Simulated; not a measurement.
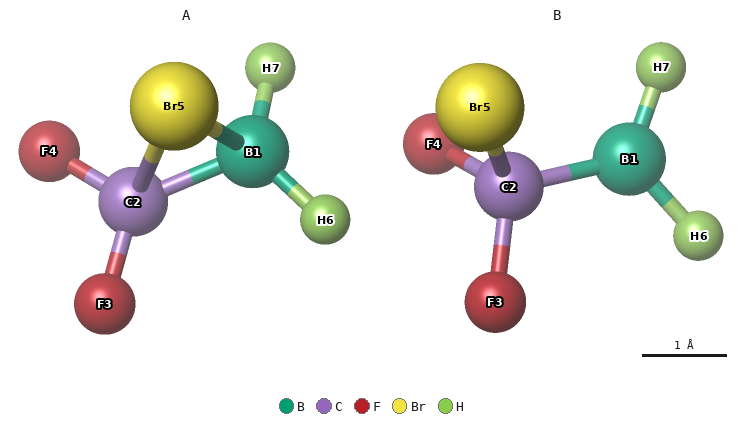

Two geometries of CH$_{2}$BBrF$_{2}$ (coarse preliminary run), drawn at one scale. One is the start of a relaxation, the other its converged end. A ball-and-stick model, seen at a tilt.

These are results of RKS PBE-D4/def2-SVP, not measurements. Settings: force threshold 0.03 eV/Å; at most 200 steps.

**Which one is relaxed?**

Structure A is the relaxed one. The start comes from a force field. The energy falls by 19.4 kcal/mol in 10 geometry steps. The largest force component goes from 2 to 0.022 eV/Å. The largest move after the best rigid fit is that of Br5, 0.78 Å. Largest moves by element: Br 0.78 Å, H 0.64 Å, C 0.44 Å, F 0.40 Å, B 0.32 Å. Some distances before and after: B1–Br5 2.894 → 2.145 Å, C2–Br5 1.949 → 2.372 Å, C2–F4 1.415 → 1.305 Å, C2–F3 1.410 → 1.305 Å. Among the angles between lasting bonds that change: B1–C2–Br5 110.3° → 62.1°, B1–C2–F4 106.3° → 125.2°, B1–C2–F3 111.3° → 125.1°. The run took 23 s on 4 threads of Intel Xeon @ 2.50GHz, on a shared host.
